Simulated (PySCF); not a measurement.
```xyz
33
charge 0, multiplicity 1
N    -1.0119    0.5592    2.8971
B     0.1380    1.4359    2.0493
B     0.4627    0.0316    2.8683
B    -0.1751    1.2348    0.3350
B     0.6419   -1.3411    1.5816
B    -2.1348   -0.3328    2.0026
B    -0.6786   -1.4952    2.5854
B    -1.6437    1.4308    1.4704
B     1.1115    0.3242    1.1525
B     0.2755   -0.5860    0.0300
B    -1.0294   -1.5056    0.9889
B    -1.3786   -0.1164    0.2301
H    -1.3208    1.0895    3.7063
H     0.5625    2.3590    2.6815
H     1.1626    0.0808    3.8824
H    -3.1252   -0.6817    2.4239
H    -1.0108   -2.0351    3.5663
H    -2.4576    2.2788    1.5879
H     2.3573    0.5567    0.9785
H    -1.6389   -2.4355    0.6390
H    -2.0567   -0.1618   -0.7478
Si    1.1914   -1.2724   -1.5623
H     0.3608   -2.1068   -2.4847
H     1.9675   -2.4448   -0.8705
H     2.0697   -0.5763   -2.5174
Si   -0.1586    2.1609   -1.4032
H     0.9709    1.6617   -2.3542
H     0.1898    3.6265   -1.2472
H    -1.4843    2.0834   -2.0346
Si    2.0550   -2.6386    1.6391
H     3.3641   -2.2323    0.7989
H     1.9246   -4.0551    1.8846
H     2.4485   -2.3691    2.9338
```

Geometry: a frame of a GFN2-xTB molecular-dynamics simulation, not a minimum.

Work out the structure from the coordinates.

Formula B₁₁H₁₈NSi₃.

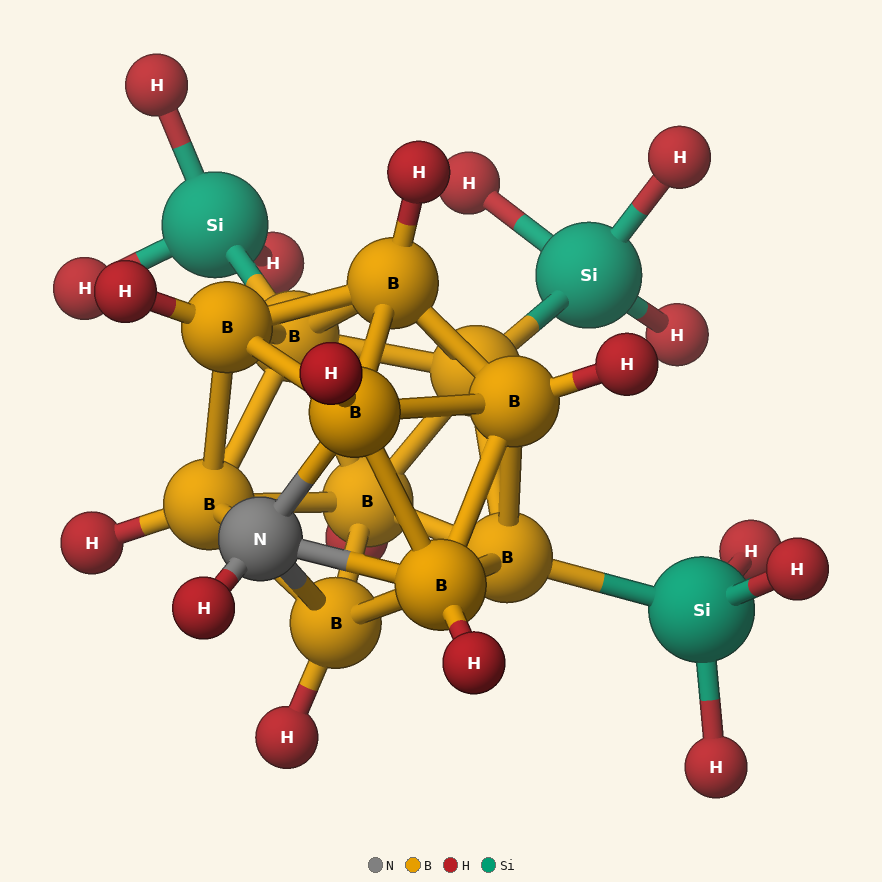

Cost: the run behind this (33 atoms in its input) took 28 s on one thread of Intel Xeon Platinum 8488C, with a peak memory of 0.63 GiB. The host was shared with other jobs.
